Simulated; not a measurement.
Single-point calculation of Ge2Si

Ge2Si (Fm-3m, 3 atoms in the cell), computed with DFT, PBE, plane waves, PAW, no spin polarisation.

Figures and captions count atoms from 1; the log counts them from 0 in places.

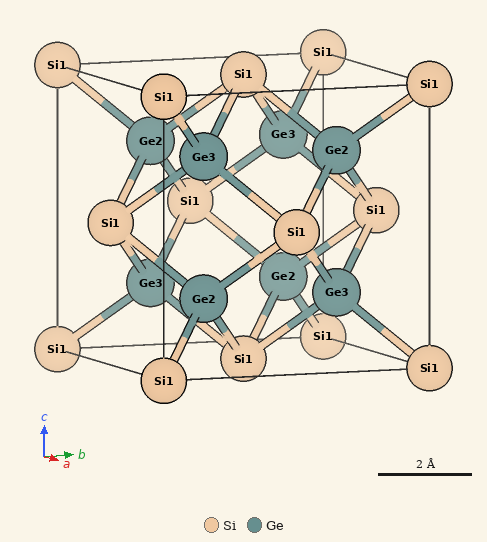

Figure 1. The structure as given in the input (ball-and-stick view of the cell 4 times as large as that of the calculation, set on its symmetry axes, seen slightly off an axis; atoms are numbered from 1 in the order of the input).

**Input file**
```yaml
crystal:
  lattice:
    - [0.0, 3.1103535204, 3.1103535204]
    - [3.1103535204, 0.0, 3.1103535204]
    - [3.1103535204, 3.1103535204, 0.0]
  atoms:
    - { symbol: Si, position: [0.0, 0.0, 0.0] }
    - { symbol: Ge, position: [0.75, 0.75, 0.75] }
    - { symbol: Ge, position: [0.25, 0.25, 0.25] }
basis:
  ecutwfc: 420
kpoints:
  mp_grid: { grid: [12, 12, 12] }
hamiltonian:
  xc: pbe
scf:
  occupations: { method: cold, width: 0.1 }
output:
  forces: true
  eigenvalues: true
  stress: true
```

Launch command:
```bash
dft run input.yaml --threads 2 --pin off --max-ram 7168MiB --backend cpu --events-out ev --progress --plain --runs-dir out
```

**Output**
```
Engine: dft, x86_64-unknown-linux-gnu
Pseudopotentials: kind: paw
Pseudopotential: Si, paw, valence charge 4, recommended cutoff 420 eV (normal), Si.paw
Pseudopotential: Ge, paw, valence charge 14, recommended cutoff 420 eV (normal), Ge.paw
Functional definition: PBE
  parameter kappa = 0.804
  parameter beta = 0.06672455060314922
  exchange = pbe_x(kappa = kappa, mu = beta*pi^2/3)
  correlation = pbe_c(beta = beta)
Crystal: 3 atoms, lattice volume = 60.181 Å³
Basis set: ecut = 420 eV, 1243 PW (Γ), exchange–correlation on 60×60×60 points (8 copies of the dense FFT grid, shifted against one another)
Bands: 20, of which v1, the nominal top of the filled ones, is band 16 counted from 1 (15 counted from 0)
Symmetry: 48 space group operations
Space group: Fm-3m (ITA 225), of the structure as read, at distance tolerance 3.9e-5 Å
k-points: 72 of 1728
Non-local potential: Si, projectors of the file, l = 0: 2, l = 1: 2, l = 2: 2
Non-local potential: Ge, projectors of the file, l = 0: 2, l = 1: 2, l = 2: 3, l = 3: 1
PAW form: soft (Blöchl's): semilocal exchange-correlation on the pseudo side does not see the compensation charge
PAW one-centre angular grid: Si, 110 points (default); XC on 64 Gauss nodes
PAW one-centre angular grid: Ge, 590 points (default); XC on 64 Gauss nodes
Initial density: superposition of atomic densities (neutral atoms: chi_scale 0, normalization atom), corrected by the library's trained network
Initial wavefunctions: pseudopotential atomic-orbital guess
Functional: x = pbe(κ = 0.804, μ = 0.2195149727645171), c = pbe(β = 0.06672455060314922)
SCF iter   1: F=—  HF=-9224.605942 eV  |F-HF|=—  |Δ(HF+E_count)|=         —  Δρ=1.11e-3  dr2=1.34e-3  ethr=1.77e-3  ⟨swp⟩=5.1  Hψ=6651  notcnv=0
preconditioner: auto → LDOS  [metal: Δε(μ)=0.008 eV  Ē_g=20.158 eV  σ=0.100 eV  W_gap=0.05  n_scr=14 (ndim 8)  ℏωp=27.1 eV  f_vac=0.017  D(μ)=1.74/eV (n_scr^D=14)  β→1.0]
SCF iter   2: F=—  HF=-9224.605260 eV  |F-HF|=—  |Δ(HF+E_count)|=   6.83e-4  S|Δr|=    0.00e0  Δρ=3.97e-4  dr2=8.66e-5  ethr=4.17e-6  ⟨swp⟩=3.0  Hψ=3220  notcnv=0
SCF iter   3: F=—  HF=-9224.605274 eV  |F-HF|=—  |Δ(HF+E_count)|=   1.45e-5  S|Δr|=    0.00e0  Δρ=3.58e-4  dr2=4.80e-5  ethr=2.71e-7  ⟨swp⟩=2.0  Hψ=2605  notcnv=0
SCF iter   4: F=—  HF=-9224.605206 eV  |F-HF|=—  |Δ(HF+E_count)|=   6.82e-5  S|Δr|=    0.00e0  Δρ=1.55e-5  dr2=1.15e-7  ethr=1.50e-7  ⟨swp⟩=2.0  Hψ=2603  notcnv=0
SCF iter   5: F=-9224.605206 eV  HF=-9224.605206 eV  |F-HF|=2.10e-9  |Δ(HF+E_count)|=   5.80e-8  S|Δr|=    0.00e0  Δρ=2.79e-6  dr2=7.86e-9  ethr=3.13e-10  ⟨swp⟩=5.6  Hψ=6482  notcnv=0
SCF 1 converged in 5 iterations: F = -9224.605206 eV  dr2 = 7.86e-9
  greatest PAW one-centre occupation: 0.998 electrons in one spin orbital (limit 2), on the Ge atom at site 2 (counted from 0), in its partial waves of l = 2
```

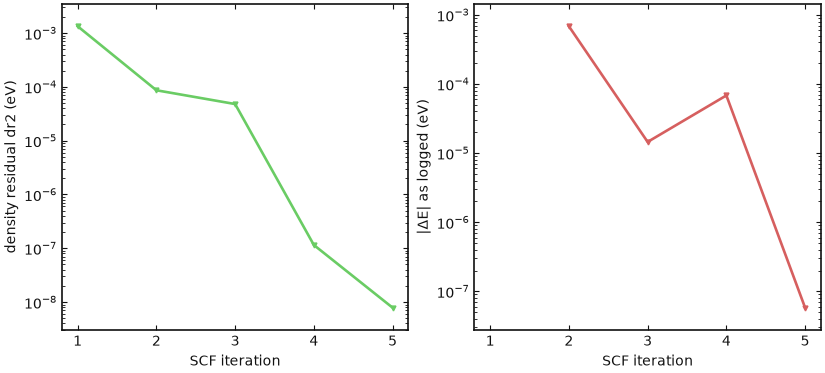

Figure 2. Convergence of the self-consistent field: density residual dr2 and size of the energy change against the SCF iteration. The residual falls at every step.

```
SCF converged after 5 iterations
Stability not checked: this state was not tested for a lower state beside it, because cold or Methfessel-Paxton smearing, or corrected tetrahedra, fill the levels in a way that the test cannot read (fill_not_monotonic; see scf.lower_state_search)
Free energy (F): -9224.605206 eV
Harris-Foulkes:  -9224.605206 eV  (|F-HF|=2.10e-9)
Internal energy: -9224.605972 eV  (E = F + TS)
E sigma→0 (E₀):  -9224.605461 eV
Entropy (-TS):   0.000766 eV (0.255 meV/atom)
Fermi energy:    9.035738 eV
--- Per-component energies (eV) ---
  E_band       = -268.698104
  E_kinetic    = 259.870378
  E_local      = -4849.860806  (includes V_loc(G=0)·N_el)
  E_nonlocal   = 856.065215
  E_hartree    = 2127.798495
  E_xc         = -206.169270
  E_vxc        = -175.450366  (∫ρ·V_xc dr)
  E_paw        = -4544.939349  (= ΣΔE_a)
  E_vpaw       = -614.923331  (= ΣTr[D̂ρ^β])
  E_aug_tail   = 0.000548  (compensation charges beyond the density's cutoff)
  E_ewald      = -2867.371183
  E_smearing   = 0.000766  (= −TS)
  E_closure    = -0.000000  (closes the sum)
  Σ components = -9224.605206   (vs F -9224.605206, Δ=0.00e0)
--- Forces (eV/Å), atoms counted from 1 ---
  atom   1  Si    -0.00000000    -0.00000000    -0.00000000
  atom   2  Ge     0.00000000     0.00000000    -0.00000000
  atom   3  Ge     0.00000000     0.00000000     0.00000000
  max |Σ_I F_I| component: 4.16e-17 eV/Å
--- Stress (GPa, compression-positive) ---
        0.013927       0.000000       0.000000
        0.000000       0.013927       0.000000
       -0.000000      -0.000000       0.013927
  P = ⅓ Tr σ = 0.0139 GPa (0.139 kbar)
--- Band table (eV; the first three rows and the last of 72) ---
  k-point 0: bands = ["-15.6871", "-15.6871", "-15.6660", "-15.6660", "-15.6660", "-15.6213", "-15.6213", "-15.6213", "-15.5864", "-15.5864", "-3.8221", "4.5376", "7.4709", "7.4709", "7.4709", "7.6859", "8.0013", "8.0013", "8.0013", "13.0922"]
  k-point 1: bands = ["-15.6854", "-15.6854", "-15.6653", "-15.6651", "-15.6651", "-15.6220", "-15.6219", "-15.6219", "-15.5881", "-15.5881", "-3.7469", "4.2044", "6.5189", "7.2200", "7.2200", "7.7553", "8.2678", "8.2678", "9.3654", "12.7210"]
  k-point 2: bands = ["-15.6805", "-15.6805", "-15.6632", "-15.6626", "-15.6626", "-15.6240", "-15.6239", "-15.6239", "-15.5932", "-15.5932", "-3.5220", "3.3214", "5.6943", "6.8788", "6.8788", "8.1980", "8.5924", "8.5924", "10.9526", "12.3721"]
  k-point 71: bands = ["-15.6640", "-15.6640", "-15.6595", "-15.6539", "-15.6405", "-15.6405", "-15.6303", "-15.6282", "-15.6104", "-15.6104", "0.1531", "0.1531", "0.3838", "3.7515", "8.0389", "8.0389", "10.3863", "11.4119", "13.5326", "14.7347"]
```

**Key numbers**

```json
{"quantity": "outcome", "value": "converged"}
{"quantity": "space group (tolerance 0.01 Å)", "value": "Fm-3m (225)"}
{"quantity": "electrons treated", "value": "32"}
{"quantity": "free energy", "value": "−9224.6052 eV"}
{"quantity": "Fermi energy", "value": "9.036 eV"}
{"quantity": "gap on the k-point mesh", "value": "none (metallic)"}
{"quantity": "pressure", "value": "0.01 GPa"}
{"quantity": "largest force (length of the vector)", "value": "under 0.001 eV/Å"}
{"quantity": "hardware", "value": "2 threads of Intel Xeon (Granite Rapids), 32 GiB of memory available, shared host"}
{"quantity": "wall time", "value": "1.3 s (CPU time 2.4 s)"}
{"quantity": "peak memory", "value": "0.43 GiB"}
```

**Remarks**

Settings chosen away from the usual ones: scf.occupations.method set to cold (from gaussian).
